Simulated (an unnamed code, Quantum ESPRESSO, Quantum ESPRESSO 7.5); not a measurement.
**Charging Zr(0001), 4 layers, one monolayer of S on fcc sites**

Aim: potential against charge for Zr(0001), 4 layers, one monolayer of S on fcc sites facing a metal electrode, and the capacitance that follows.

Method: plane-wave DFT, PBE, GBRV ultrasoft pseudopotentials (geometry by the unnamed code with PAW datasets; geometry under PBE), in Quantum ESPRESSO 7.5.

## Step 1: Starting point

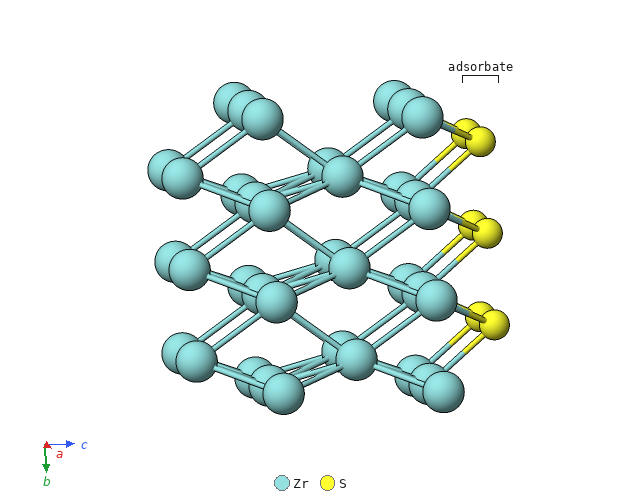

Start, viewed from the side, with the c axis across the page; zirconium light teal, sulfur yellow. 2×3×1 cells are drawn. Bonds to atoms that aren't drawn are left out. Some periodic images of atoms are drawn too.

The cell holds 5 atoms: 4 Zr and 1 S. Its edges and angles: a = 3.230 Å, b = 3.230 Å, c = 25.718 Å, α = 90.0°, β = 90.0°, γ = 60.0°. It derives from Zr. Vacuum lies along c.

## Step 2: Geometry from the unnamed code

The geometry comes first, from a plane-wave PAW code, so that the later runs on this slab share one structure.

File input.yaml:

```yaml
crystal:
  lattice:
    - [3.23, 0.0, 0.0]
    - [1.615, 2.7972620542, 0.0]
    - [0.0, 0.0, 25.718085]
  atoms:
    - { symbol: Zr, position: [0.6666666667, 0.6666666667, 0.3032885225] }
    - { symbol: Zr, position: [0.0, 0.0, 0.4033229924] }
    - { symbol: Zr, position: [0.6666666667, 0.6666666667, 0.5033574623] }
    - { symbol: Zr, position: [0.0, 0.0, 0.6033919322] }
    - { symbol: S, position: [0.3333333333, 0.3333333333, 0.6846043529] }
kpoints:
  mp_grid: { grid: [12, 12, 1] }
hamiltonian:
  xc: pbe
scf:
  occupations: { method: fermi_dirac, width: 0.1 }
  convergence: { dr2_threshold: 1.0e-08 }
efield:
  axis: 3
  dipole_correction: true
  ramp_position: 0.97
  ramp_width: 0.04
relax:
  f_tol: 0.01
  constraints: [{ sites: [0, 1] }]
output:
  write_potential: true
  write_density: true
  volumetric_format: npy
```

On the command line:

```sh
$ dft run input.yaml --threads 4 --pin off --max-ram 8192MiB --backend cpu --events-out ev --progress --plain --runs-dir out
```

Numbers of over 12 decimals in the logs are rounded to 6 here.

The program printed:

```text
Engine: dft, aarch64-unknown-linux-gnu
Pseudopotentials: kind: paw
Pseudopotential: Zr, paw, valence charge 12, recommended cutoff 420 eV (normal), Zr.paw
Pseudopotential: S, paw, valence charge 6, recommended cutoff 420 eV (normal), S.paw
Functional definition: PBE
  parameter kappa = 0.804
  parameter beta = 0.066725
  exchange = pbe_x(kappa = kappa, mu = beta*pi^2/3)
  correlation = pbe_c(beta = beta)
Crystal: 5 atoms, lattice volume = 232.367 Å³
Basis set: ecut = 420 eV, 4609 PW (Γ), exchange–correlation on 48×48×360 points (8 copies of the dense FFT grid, shifted against one another)
Bands: 33, of which v1, the nominal top of the filled ones, is band 27 counted from 1 (26 counted from 0)
Symmetry: 6 space group operations
Space group: P3m1 (ITA 156), of the structure as read, at distance tolerance 6.1e-5 Å
k-points: 19 of 144 (time reversal used)
Non-local potential: Zr, projectors of the file, l = 0: 3, l = 1: 2, l = 2: 2, l = 3: 2
Non-local potential: S, projectors of the file, l = 0: 2, l = 1: 2, l = 2: 2
PAW form: soft (Blöchl's): semilocal exchange-correlation on the pseudo side does not see the compensation charge
PAW one-centre angular grid: Zr, 590 points (default); XC on 64 Gauss nodes
PAW one-centre angular grid: S, 110 points (default); XC on 64 Gauss nodes
Initial density: superposition of atomic densities (neutral atoms: chi_scale 0, normalization atom), corrected by the library's trained network
Initial wavefunctions: pseudopotential atomic-orbital guess
Functional: x = pbe(κ = 0.804, μ = 0.219515), c = pbe(β = 0.066725)
SCF iter   1: F=—  HF=-17637.529330 eV  |F-HF|=—  |Δ(HF+E_count)|=         —  Δρ=1.01e-2  dr2=1.19e1  ethr=1.77e-3  p=-0.115 e·Å  D=-8.92e-2 V/Å  ΔV_dip=2.29 eV  dr2_dipole=7.13e0  V_vac-E_F(+/−)=6.23/3.94 eV  ⟨swp⟩=7.7  Hψ=2923  notcnv=0
efield: sawtooth ramp at fractional position 0.9700 (set: `efield.ramp_position`, or a place that a band, a saddle search or an elastic batch's reference lends), width 0.0400; the density the first Hamiltonian is built on has a dipole p = -0.115 e·Å; the dipole correction subtracts the counter field D = -8.92e-2 V/Å, which shifts the + side's vacuum level by +2.29 eV against the − side's; the planar-averaged density in the ramp window peaks in size at 5.7e-5 e/Å³
preconditioner: auto → LDOS  [metal: Δε(μ)=0.007 eV  Ē_g=3.471 eV  σ=0.100 eV  W_gap=0.02  n_scr=16 (ndim 8)  ℏωp=11.4 eV  f_vac=0.467  D(μ)=7.18/eV (n_scr^D=60)  β→1.0]
SCF iter   2: F=—  HF=-17637.418474 eV  |F-HF|=—  |Δ(HF+E_count)|=   1.11e-1  Δρ=1.63e-3  dr2=4.65e-2  ethr=1.77e-3  p=-0.104 e·Å  D=-8.11e-2 V/Å  ΔV_dip=2.08 eV  dr2_dipole=3.49e-2  V_vac-E_F(+/−)=6.25/4.17 eV  ⟨swp⟩=1.2  Hψ=782  notcnv=0
SCF iter   3: F=—  HF=-17637.418742 eV  |F-HF|=—  |Δ(HF+E_count)|=   2.68e-4  Δρ=7.93e-4  dr2=7.68e-3  ethr=8.61e-5  p=-0.097 e·Å  D=-7.58e-2 V/Å  ΔV_dip=1.95 eV  dr2_dipole=1.96e-4  V_vac-E_F(+/−)=6.15/4.20 eV  ⟨swp⟩=2.4  Hψ=913  notcnv=0
SCF iter   4: F=—  HF=-17637.418201 eV  |F-HF|=—  |Δ(HF+E_count)|=   5.41e-4  Δρ=2.09e-4  dr2=3.01e-4  ethr=1.42e-5  p=-0.100 e·Å  D=-7.81e-2 V/Å  ΔV_dip=2.01 eV  dr2_dipole=1.52e-4  V_vac-E_F(+/−)=6.20/4.19 eV  ⟨swp⟩=2.4  Hψ=972  notcnv=0
SCF iter   5: F=—  HF=-17637.418206 eV  |F-HF|=—  |Δ(HF+E_count)|=   4.87e-6  Δρ=6.95e-5  dr2=3.32e-5  ethr=5.56e-7  p=-0.099 e·Å  D=-7.74e-2 V/Å  ΔV_dip=1.99 eV  dr2_dipole=3.68e-6  V_vac-E_F(+/−)=6.18/4.19 eV  ⟨swp⟩=2.2  Hψ=879  notcnv=0
SCF iter   6: F=—  HF=-17637.418202 eV  |F-HF|=—  |Δ(HF+E_count)|=   4.63e-6  Δρ=2.09e-5  dr2=1.43e-6  ethr=6.16e-8  p=-0.100 e·Å  D=-7.76e-2 V/Å  ΔV_dip=2.00 eV  dr2_dipole=7.21e-8  V_vac-E_F(+/−)=6.19/4.19 eV  ⟨swp⟩=2.4  Hψ=869  notcnv=0
SCF iter   7: F=—  HF=-17637.418068 eV  |F-HF|=—  |Δ(HF+E_count)|=   1.34e-4  Δρ=6.39e-6  dr2=2.07e-7  ethr=2.65e-9  p=-0.100 e·Å  D=-7.76e-2 V/Å  ΔV_dip=2.00 eV  dr2_dipole=3.76e-8  V_vac-E_F(+/−)=6.19/4.19 eV  ⟨swp⟩=2.9  Hψ=1243  notcnv=0
SCF iter   8: F=—  HF=-17637.418068 eV  |F-HF|=—  |Δ(HF+E_count)|=   1.28e-7  Δρ=2.24e-6  dr2=2.48e-8  ethr=3.83e-10  p=-0.100 e·Å  D=-7.76e-2 V/Å  ΔV_dip=2.00 eV  dr2_dipole=9.54e-9  V_vac-E_F(+/−)=6.19/4.19 eV  ⟨swp⟩=2.6  Hψ=1126  notcnv=0
SCF iter   9: F=-17637.418068 eV  HF=-17637.418068 eV  |F-HF|=5.78e-9  |Δ(HF+E_count)|=   3.93e-8  Δρ=7.15e-7  dr2=2.07e-9  ethr=1.85e-11  p=-0.100 e·Å  D=-7.76e-2 V/Å  ΔV_dip=2.00 eV  dr2_dipole=1.16e-10  V_vac-E_F(+/−)=6.19/4.19 eV  ⟨swp⟩=9.3  Hψ=4471  notcnv=0
SCF 1 converged in 9 iterations: F = -17637.418068 eV  dr2 = 2.07e-9
  greatest PAW one-centre occupation: 0.996 electrons in one spin orbital (limit 2), on the Zr atom at site 0 (counted from 0), in its partial waves of l = 0
relax step   1: F+E_penalty+E_count = -17637.41806805 eV  Δ(F+E_penalty+E_count) = +0.000e0 eV  max|allowed force component| = 2.215e0 eV/Å  Δτ_max = 0.0000 Å  (9 SCF iters, accepted)
Initial density: handed on by an earlier stage of this run
Initial wavefunctions: those handed on with the density
SCF iter   1: F=—  HF=-17638.262499 eV  |F-HF|=—  |Δ(HF+E_count)|=         —  Δρ=1.06e-2  dr2=4.45e0  ethr=3.10e-3  p=-0.100 e·Å  D=-7.76e-2 V/Å  ΔV_dip=2.00 eV  dr2_dipole=1.39e0  V_vac-E_F(+/−)=6.22/4.22 eV  ⟨swp⟩=5.6  Hψ=1799  notcnv=0
efield: sawtooth ramp at fractional position 0.9700 (set: `efield.ramp_position`, or a place that a band, a saddle search or an elastic batch's reference lends), width 0.0400; the density the first Hamiltonian is built on has a dipole p = -0.100 e·Å; the dipole correction subtracts the counter field D = -7.76e-2 V/Å, which shifts the + side's vacuum level by +2.00 eV against the − side's; the planar-averaged density in the ramp window peaks in size at 7.7e-7 e/Å³
preconditioner: auto → LDOS  [metal: Δε(μ)=0.103 eV  Ē_g=3.859 eV  σ=0.100 eV  W_gap=0.25  n_scr=16 (ndim 8)  ℏωp=11.4 eV  f_vac=0.474  D(μ)=5.62/eV (n_scr^D=16)  β→1.0]
SCF iter   2: F=—  HF=-17638.140963 eV  |F-HF|=—  |Δ(HF+E_count)|=   1.22e-1  Δρ=7.83e-3  dr2=1.42e0  ethr=3.10e-3  p=-0.081 e·Å  D=-6.35e-2 V/Å  ΔV_dip=1.63 eV  dr2_dipole=5.28e-1  V_vac-E_F(+/−)=5.79/4.16 eV  ⟨swp⟩=2.2  Hψ=1087  notcnv=0
SCF iter   3: F=—  HF=-17638.073563 eV  |F-HF|=—  |Δ(HF+E_count)|=   6.74e-2  Δρ=1.78e-3  dr2=4.91e-2  ethr=2.63e-3  p=-0.092 e·Å  D=-7.13e-2 V/Å  ΔV_dip=1.83 eV  dr2_dipole=1.45e-2  V_vac-E_F(+/−)=6.03/4.20 eV  ⟨swp⟩=2.0  Hψ=872  notcnv=0
SCF iter   4: F=—  HF=-17638.069583 eV  |F-HF|=—  |Δ(HF+E_count)|=   3.98e-3  Δρ=5.48e-4  dr2=1.16e-3  ethr=9.09e-5  p=-0.090 e·Å  D=-7.03e-2 V/Å  ΔV_dip=1.81 eV  dr2_dipole=4.45e-7  V_vac-E_F(+/−)=6.00/4.19 eV  ⟨swp⟩=2.1  Hψ=846  notcnv=0
[...]
SCF iter   8: F=—  HF=-17638.003416 eV  |F-HF|=—  |Δ(HF+E_count)|=   1.35e-4  Δρ=8.14e-6  dr2=4.65e-7  ethr=4.46e-9  p=-0.056 e·Å  D=-4.36e-2 V/Å  ΔV_dip=1.12 eV  dr2_dipole=1.67e-7  V_vac-E_F(+/−)=5.32/4.20 eV  ⟨swp⟩=2.5  Hψ=1100  notcnv=0
SCF iter   9: F=—  HF=-17638.003417 eV  |F-HF|=—  |Δ(HF+E_count)|=   2.76e-7  Δρ=1.95e-6  dr2=1.28e-8  ethr=8.62e-10  p=-0.056 e·Å  D=-4.36e-2 V/Å  ΔV_dip=1.12 eV  dr2_dipole=1.39e-11  V_vac-E_F(+/−)=5.32/4.20 eV  ⟨swp⟩=2.3  Hψ=949  notcnv=0
SCF iter  10: F=-17638.003417 eV  HF=-17638.003417 eV  |F-HF|=7.24e-9  |Δ(HF+E_count)|=   4.07e-8  Δρ=6.20e-7  dr2=1.42e-9  ethr=1.85e-11  p=-0.056 e·Å  D=-4.36e-2 V/Å  ΔV_dip=1.12 eV  dr2_dipole=1.87e-11  V_vac-E_F(+/−)=5.32/4.20 eV  ⟨swp⟩=9.6  Hψ=4487  notcnv=0
SCF 3 converged in 10 iterations: F = -17638.003417 eV  dr2 = 1.42e-9
relax step   3: F+E_penalty+E_count = -17638.00341658 eV  Δ(F+E_penalty+E_count) = +6.608e-2 eV  max|allowed force component| = 1.986e0 eV/Å  Δτ_max = 0.1945 Å  (10 SCF iters, rejected (line search))
[...]
relax step   4: F+E_penalty+E_count = -17638.13773470 eV  Δ(F+E_penalty+E_count) = -6.824e-2 eV  max|allowed force component| = 1.383e-1 eV/Å  Δτ_max = 0.0938 Å  (9 SCF iters, accepted)
iter 1 solved again at ethr=3.60e-4 eV; its pass at ethr=3.10e-3 eV (dr2=1.94e-1 eV) is discarded
SCF iter   1: F=—  HF=-17638.150196 eV  |F-HF|=—  |Δ(HF+E_count)|=         —  Δρ=3.16e-3  dr2=2.35e-1  ethr=3.60e-4  p=-0.078 e·Å  D=-6.04e-2 V/Å  ΔV_dip=1.55 eV  dr2_dipole=2.51e-2  V_vac-E_F(+/−)=5.78/4.23 eV  ⟨swp⟩=1.0  Hψ=2128  notcnv=0
efield: sawtooth ramp at fractional position 0.9700 (set: `efield.ramp_position`, or a place that a band, a saddle search or an elastic batch's reference lends), width 0.0400; the density the first Hamiltonian is built on has a dipole p = -0.078 e·Å; the dipole correction subtracts the counter field D = -6.04e-2 V/Å, which shifts the + side's vacuum level by +1.55 eV against the − side's; the planar-averaged density in the ramp window peaks in size at 7.3e-7 e/Å³
eigensolver tolerance schedule calibrated: the retry pair's looser diagonalisation under-reported the residual by θ = 0.17 (0.19/decade); ethr = c·dr2/N_el runs at the constant in force after the calibration composes with the one it found (an armed cap, an earlier calibration), c = 2.9e-2
preconditioner: auto → LDOS  [metal: Δε(μ)=0.036 eV  Ē_g=3.773 eV  σ=0.100 eV  W_gap=0.09  n_scr=16 (ndim 8)  ℏωp=11.4 eV  f_vac=0.482  D(μ)=6.67/eV (n_scr^D=36)  β→1.0]
SCF iter   2: F=—  HF=-17638.142390 eV  |F-HF|=—  |Δ(HF+E_count)|=   7.81e-3  Δρ=1.11e-3  dr2=1.57e-2  ethr=1.26e-4  p=-0.080 e·Å  D=-6.23e-2 V/Å  ΔV_dip=1.60 eV  dr2_dipole=7.17e-3  V_vac-E_F(+/−)=5.80/4.19 eV  ⟨swp⟩=2.0  Hψ=782  notcnv=0
SCF iter   3: F=—  HF=-17638.141845 eV  |F-HF|=—  |Δ(HF+E_count)|=   5.46e-4  Δρ=3.72e-4  dr2=1.34e-3  ethr=8.45e-6  p=-0.079 e·Å  D=-6.18e-2 V/Å  ΔV_dip=1.59 eV  dr2_dipole=3.38e-5  V_vac-E_F(+/−)=5.79/4.20 eV  ⟨swp⟩=2.8  Hψ=1033  notcnv=0
SCF iter   4: F=—  HF=-17638.141734 eV  |F-HF|=—  |Δ(HF+E_count)|=   1.11e-4  Δρ=1.22e-4  dr2=1.20e-4  ethr=7.21e-7  p=-0.079 e·Å  D=-6.15e-2 V/Å  ΔV_dip=1.58 eV  dr2_dipole=5.72e-6  V_vac-E_F(+/−)=5.78/4.20 eV  ⟨swp⟩=2.4  Hψ=1051  notcnv=0
SCF iter   5: F=—  HF=-17638.141716 eV  |F-HF|=—  |Δ(HF+E_count)|=   1.76e-5  Δρ=4.19e-5  dr2=1.21e-5  ethr=6.44e-8  p=-0.079 e·Å  D=-6.15e-2 V/Å  ΔV_dip=1.58 eV  dr2_dipole=1.28e-6  V_vac-E_F(+/−)=5.78/4.20 eV  ⟨swp⟩=2.8  Hψ=1144  notcnv=0
SCF iter   6: F=—  HF=-17638.141582 eV  |F-HF|=—  |Δ(HF+E_count)|=   1.34e-4  Δρ=2.04e-5  dr2=5.97e-6  ethr=6.51e-9  p=-0.079 e·Å  D=-6.14e-2 V/Å  ΔV_dip=1.58 eV  dr2_dipole=1.41e-6  V_vac-E_F(+/−)=5.78/4.20 eV  ⟨swp⟩=2.7  Hψ=1271  notcnv=0
SCF iter   7: F=—  HF=-17638.141582 eV  |F-HF|=—  |Δ(HF+E_count)|=   3.67e-7  Δρ=6.64e-6  dr2=4.68e-7  ethr=3.21e-9  p=-0.079 e·Å  D=-6.14e-2 V/Å  ΔV_dip=1.58 eV  dr2_dipole=1.80e-8  V_vac-E_F(+/−)=5.78/4.20 eV  ⟨swp⟩=2.3  Hψ=956  notcnv=0
SCF iter   8: F=-17638.141582 eV  HF=-17638.141582 eV  |F-HF|=3.15e-8  |Δ(HF+E_count)|=   8.16e-8  Δρ=1.88e-6  dr2=9.55e-9  ethr=5.38e-12  p=-0.079 e·Å  D=-6.14e-2 V/Å  ΔV_dip=1.58 eV  dr2_dipole=8.55e-11  V_vac-E_F(+/−)=5.78/4.20 eV  ⟨swp⟩=8.3  Hψ=5157  notcnv=0
SCF 5 converged in 8 iterations: F = -17638.141582 eV  dr2 = 9.55e-9
relax step   5: F+E_penalty+E_count = -17638.14158220 eV  Δ(F+E_penalty+E_count) = -3.847e-3 eV  max|allowed force component| = 8.414e-3 eV/Å  Δτ_max = 0.0659 Å  (8 SCF iters, accepted)
NSCF: frozen V_eff on 19 k-points
the band table was solved once a step of the walk had ended and its energy, with any forces and stress, was formed, with the checks that follow a solve (2861 applications of the Hamiltonian). They found nothing against the state; the energy, forces and stress were not computed again (output.eigenvalues in the input reference)
WARN: The input density's exchange-correlation potential varies sharply where the density is thin. Do not read a vacuum level from v_tot or v_xc, or from such a field of the output density. On a cell that repeats whose density bears no net charge and no dipole along the vacuum's axis use v_es (v_loc + v_h of the components); under efield.dipole_correction with no amplitude use v_es + v_field, which holds any external [...]
SCF converged after 8 iterations
Free energy (F): -17638.141582 eV
Harris-Foulkes:  -17638.141582 eV  (|F-HF|=3.15e-8)
Internal energy: -17637.924892 eV  (E = F + TS)
E sigma→0 (E₀):  -17638.033237 eV
Entropy (-TS):   -0.216690 eV (-43.338 meV/atom)
Fermi energy:    3.494287 eV
Dipole field:    D = -0.061400 V/Å  (p = -0.078846 e·Å, saw-weighted, corrected)
Work function:   Φ+ = 5.7766 eV   Φ− = 4.1975 eV
Levels:          The Fermi level and band energies are counted from a zero that moves with the ramp; work functions are not
--- Per-component energies (eV) ---
  E_band       = -901.500507
  E_kinetic    = 1439.652290
  E_local      = -41407.659074  (includes V_loc(G=0)·N_el)
  E_nonlocal   = 350.512225
  E_hartree    = 19947.161719
  E_xc         = -743.152727
  E_vxc        = -850.301467  (∫ρ·V_xc dr)
  E_paw        = -12416.782441  (= ΣΔE_a)
  E_vpaw       = -327.086487  (= ΣTr[D̂ρ^β])
  E_aug_tail   = 0.000099  (compensation charges beyond the density's cutoff)
  E_efield     = 0.002421  (sawtooth field / dipole correction)
  E_vefield    = -0.944518  (∫n·V_field dr)
  E_ewald      = 15192.340596
  E_smearing   = -0.216690  (= −TS)
  E_closure    = 0.000000  (closes the sum)
  Σ components = -17638.141582   (vs F -17638.141582, Δ=0.00e0)
--- Forces (eV/Å), atoms counted from 1 ---
  atom   1  Zr     0.00000000    -0.00000000     0.47126958
  atom   2  Zr    -0.00000000     0.00000000    -0.45726271
  atom   3  Zr     0.00000000    -0.00000000    -0.00821681
  atom   4  Zr    -0.00000000     0.00000000     0.00259805
  atom   5  S      0.00000000    -0.00000000    -0.00841398
  max |Σ_I F_I| component: 2.59e-5 eV/Å
--- Band table (eV; the first three rows and the last of 19) ---
  k-point 0: bands = [... 23 lower, 3.0059, 3.4188, 4.0059, 4.2395, 4.3763, 4.3763, 4.4683, 4.4683, ... 2 higher]
  k-point 1: bands = [... 23 lower, 3.1342, 3.3611, 3.8829, 4.0015, 4.1365, 4.3502, 4.5344, 4.6152, ... 2 higher]
  k-point 2: bands = [... 23 lower, 2.9156, 3.1296, 3.4076, 3.6328, 3.9157, 4.0924, 4.5014, 4.7715, ... 2 higher]
  k-point 18: bands = [... 23 lower, 2.3085, 2.5414, 2.7498, 3.2594, 3.5724, 3.6248, 3.6337, 3.7943, ... 2 higher]
--- Relaxed structure (5 steps of the walk, 4 accepted, 0 SCFs on fresh bases) ---
  F+E_penalty+E_count = -17638.14158220 eV   max|allowed force component| = 8.414e-3 eV/Å
  atoms:
    - { symbol: Zr, position: [0.666667, 0.666667, 0.3032885225] }
    - { symbol: Zr, position: [-1.850371707762447e-17, -1.8503717077624468e-17, 0.4033229924] }
    - { symbol: Zr, position: [0.666667, 0.666667, 0.505333] }
    - { symbol: Zr, position: [-1.4407254578593503e-17, -1.71216920896449e-17, 0.607454] }
    - { symbol: S, position: [0.333333, 0.333333, 0.671002] }
```

Wall time 14 s (4 threads of Arm Neoverse V2, shared host); peak memory 0.56 GiB; 55 s of CPU time.

Relaxation path:

```
step  energy less that of the first step (eV)  largest force component (eV/Å)
   1                                   0.0000                          2.2149
   2                                  -0.6514                          1.2451
   3                                  -0.5853                          1.9864
   4                                  -0.7197                          0.1383
   5                                  -0.7235                          0.0084
```

Relaxation step 3 was tried and not accepted.

Forces are held to the 6 operations that the run works with; a distortion that breaks them can't arise in this run.

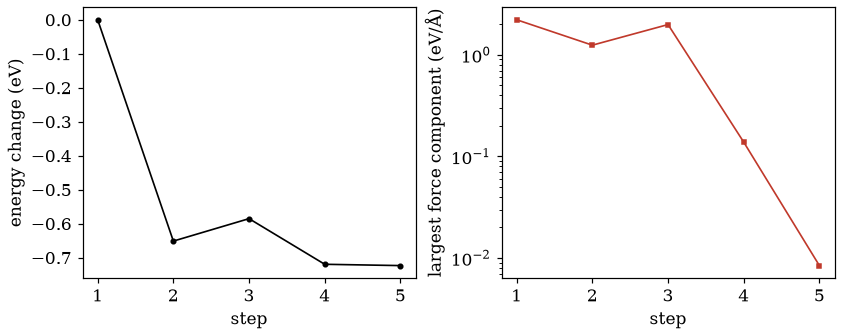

Energy and largest force along the relaxation.

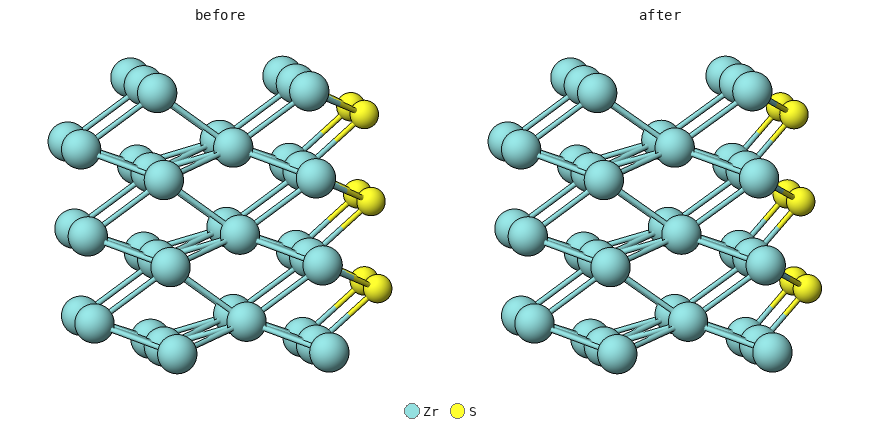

Before and after, at one scale. Bonds to atoms that aren't drawn are left out.

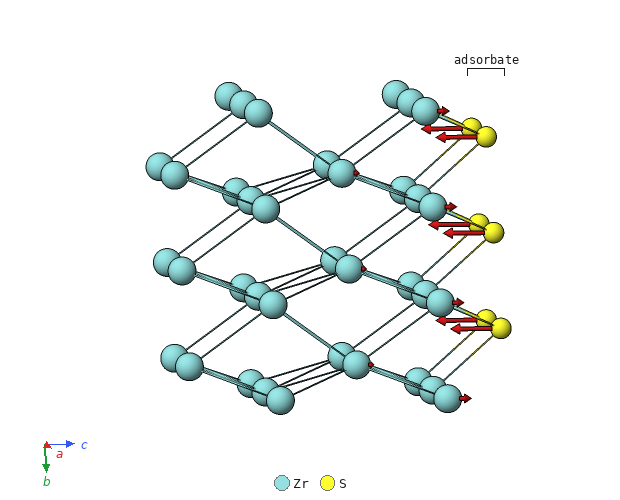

Displacements in the relaxation, exaggerated; the longest in the cell stands for 0.35 Å. Bonds to atoms that aren't drawn are left out. 2×3×1 cells are drawn. Some periodic images of atoms are drawn too.

The atoms that moved most (Å):

```
atom     dx     dy      dz  length
  S5  0.000  0.000  -0.350   0.350
 Zr4  0.000  0.000   0.104   0.104
 Zr3  0.000  0.000   0.051   0.051
```

The relaxation lowers the energy by 145 meV an atom. Held were the atoms numbered 1 and 2; the forces quoted are those on the free ones.

Read from the output:

| Quantity | Value |
| --- | --- |
| free energy | -17638.1416 eV |
| energy at zero smearing | -17638.0332 eV |
| smearing term TS | 0.2167 eV |
| Fermi energy | 3.494 eV |
| symmetry operations | 6 |
| work function of the upper face | 5.777 eV |
| work function of the lower face | 4.198 eV |
| dipole along the normal | -0.07885 e·Å |

(Part 1 of 6 ends here.)

[Logs are printed without paths, hosts, clocks, repeated set-up lines and the standing remarks that a program may print on its own settings, such as how far it seeks lower states.]

[Hosts, paths, dates, database ids (printed as entryN), source tags and the programs' standing remarks are cut or masked in the printed files.]

[Maps of the electrostatic potential energy from the unnamed code leave out the sawtooth potential of an applied field or a dipole correction, so their vacuum need not be flat; planar profiles and work functions include it.]
